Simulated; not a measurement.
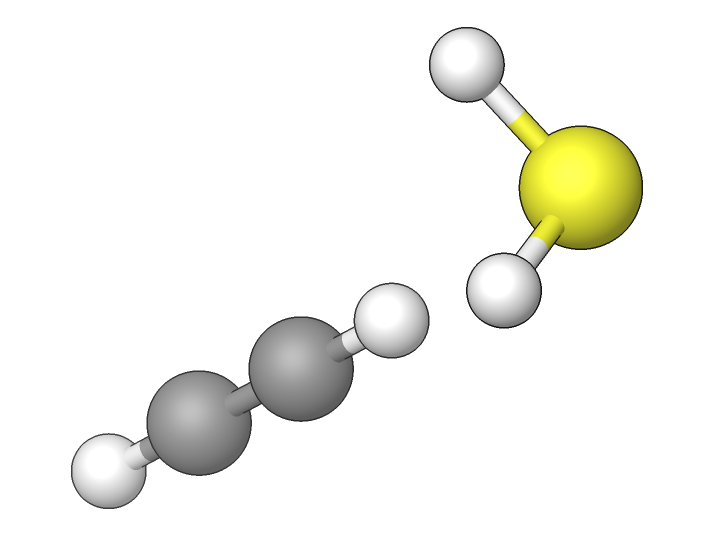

Simulated data, not a measurement (program: the program).

Rendered structure (ball-and-stick style). Colours: carbon grey, sulfur yellow, hydrogen white.

Description:

Formula C2H4S. Judged by distances it falls into 2 fragments: C2H2, H2S. Coordination: 2 C linear; 1 S bent.

Time and hardware: the PBE0-D4/def2-TZVP run behind this (7 atoms in its input) took 20 s of wall time on 2 threads of Intel Xeon Platinum 8259CL. The host was shared, so the time is rough. The program was a development build.
